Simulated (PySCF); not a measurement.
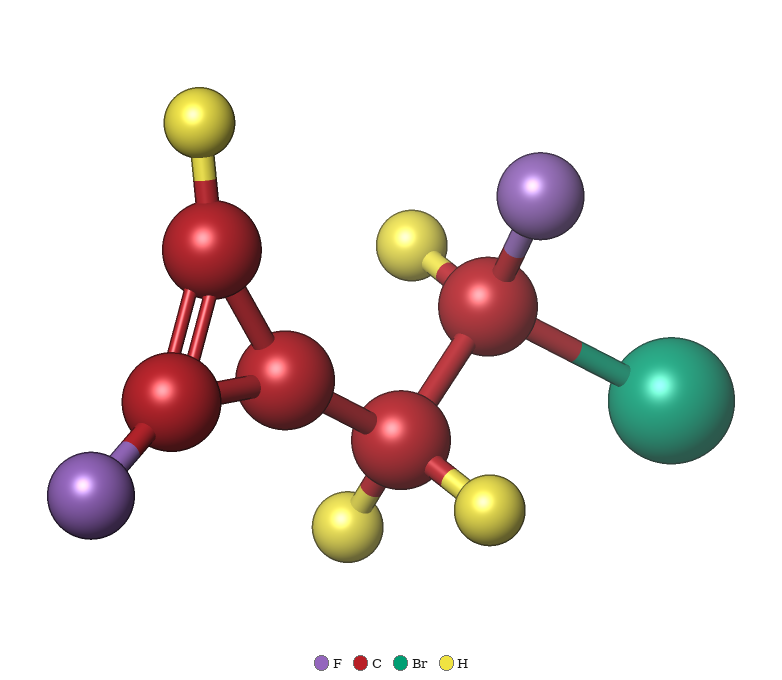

The picture shows a molecular structure as a ball-and-stick model.

State: charge +1, singlet. The geometry was computed by an optimisation with GFN2-xTB. No frequency run is at hand to confirm it as a minimum.

Which formula does it have?

Answer. C₅H₄BrF₂⁺, 12 atoms: 5 carbon, 4 hydrogen, 1 bromine and 2 fluorine.

What is the point group of this geometry?

Answer. C1.

Write the SMILES.

Answer. Fc1c[c+]1C[C@@H](F)Br

How many bonds of each kind are drawn?

Answer. 5 C–C, 4 C–H, 2 C–F, 1 C–Br.

More results for the same structure follow; atom numbers are the same in all pictures, views and colours differ.

**Shape**

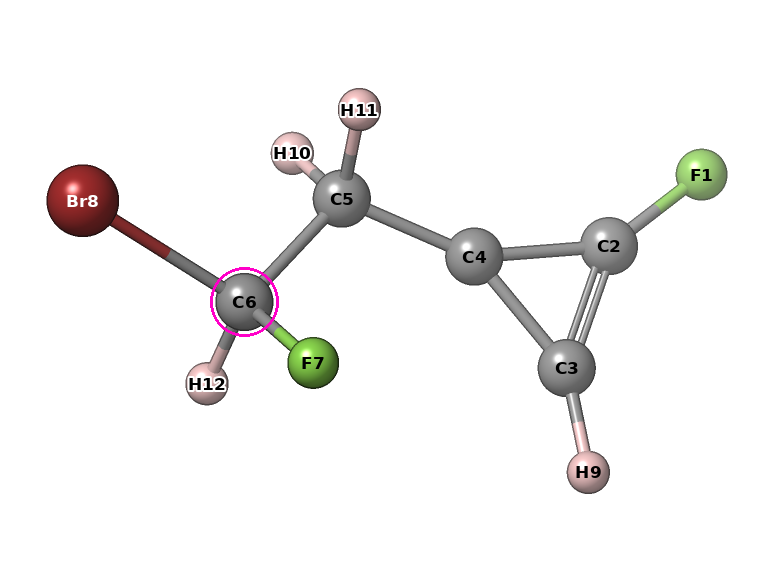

Distant atoms are faded towards the background colour. Circles mark the stereogenic atoms. No frequency run is at hand to confirm it as a minimum.

Assign CIP descriptors.

Answer. C6: S (priorities Br8 > F7 > C5 > H12).

**Charges**

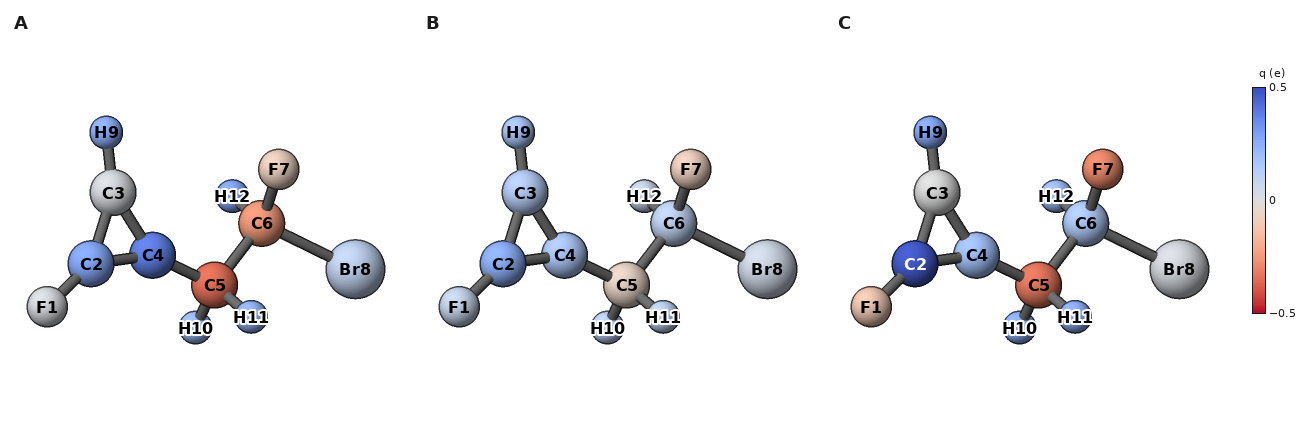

Atomic charges of one calculation by 3 schemes, on one colour scale. No frequency run is at hand to confirm it as a minimum. Level of theory: PBE0/pcSseg-1 (PySCF 2.14.0).

The schemes are ESP-fitted, Hirshfeld, IAO. Which panel shows which?

Answer. A ESP-fitted, B Hirshfeld, C IAO.

List the charges (e), one line for each set of equivalent atoms.

| atom | ESP-fitted | Hirshfeld | IAO |
| --- | --- | --- | --- |
| F1 | 0.01 | 0.07 | −0.10 |
| C2 | 0.26 | 0.24 | 0.46 |
| C3 | 0.01 | 0.12 | 0.00 |
| C4 | 0.37 | 0.15 | 0.18 |
| C5 | −0.34 | −0.05 | −0.32 |
| C6 | −0.24 | 0.09 | 0.14 |
| F7 | −0.07 | −0.08 | −0.28 |
| Br8 | 0.09 | 0.04 | 0.02 |
| H9 | 0.24 | 0.16 | 0.26 |
| H10 | 0.20 | 0.10 | 0.23 |
| H11 | 0.21 | 0.09 | 0.24 |
| H12 | 0.25 | 0.06 | 0.18 |

**Electronic properties**

No frequency run is at hand to confirm it as a minimum. Properties computed with B3LYP/def2-SVPD, gas phase (PySCF 2.14.0). Excitations: vertical, linear response.

What does the calculation give?

- HOMO energy (Kohn–Sham orbital): −11.76 eV
- LUMO energy (Kohn–Sham orbital): −7.74 eV
- HOMO–LUMO gap: 4.02 eV
- mean static polarisability: 74.6 bohr³
- lowest vertical singlet excitation: 3.37 eV
- its oscillator strength: 0.005

**Bond orders**

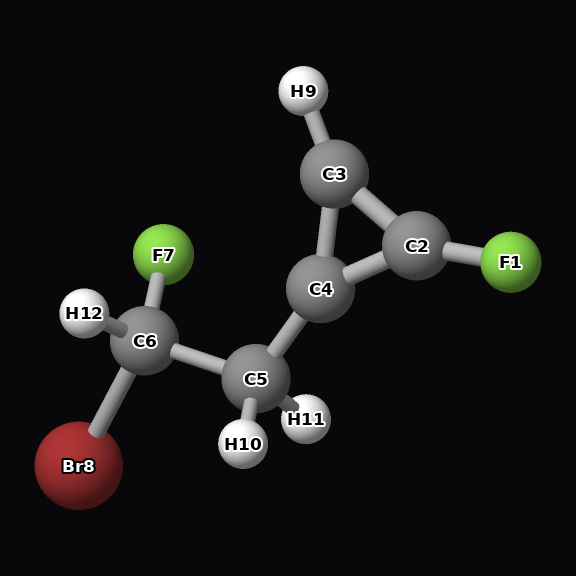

The thickness of each stick grows with its Mayer bond order. No frequency run is at hand to confirm it as a minimum. Level of theory: PBE0/pcSseg-1 (PySCF 2.14.0).

Which bond has the highest Mayer bond order?

Answer. C2–C3, 1.32, at a length of 1.368 Å.

List the Mayer bond orders of F1–C2, C2–C3, C2–C4, C3–C4, C3–H9, C4–C5, C5–C6, C5–H10, C5–H11, C6–F7, C6–Br8, C6–H12.

| bond | Mayer order | length (Å) |
| --- | --- | --- |
| F1–C2 | 1.21 | 1.262 |
| C2–C3 | 1.32 | 1.368 |
| C2–C4 | 1.23 | 1.396 |
| C3–C4 | 1.05 | 1.402 |
| C3–H9 | 1.01 | 1.073 |
| C4–C5 | 1.05 | 1.435 |
| C5–C6 | 0.96 | 1.539 |
| C5–H10 | 0.87 | 1.098 |
| C5–H11 | 0.87 | 1.105 |
| C6–F7 | 0.93 | 1.351 |
| C6–Br8 | 1.08 | 1.974 |
| C6–H12 | 0.92 | 1.096 |

The geometry is semi-empirical. Around Br such bond lengths and angles can be off by a tenth of an ångström or more and by several degrees, and values that hang on the shape move with them.

Wall-clock times with 12 atoms in the input: PBE0/pcSseg-1 NMR shielding, 42 s; TDDFT B3LYP/def2-SVPD, 66 s. They ran on one thread (processor not recorded). The times give a sense of scale, and aren't a controlled comparison.
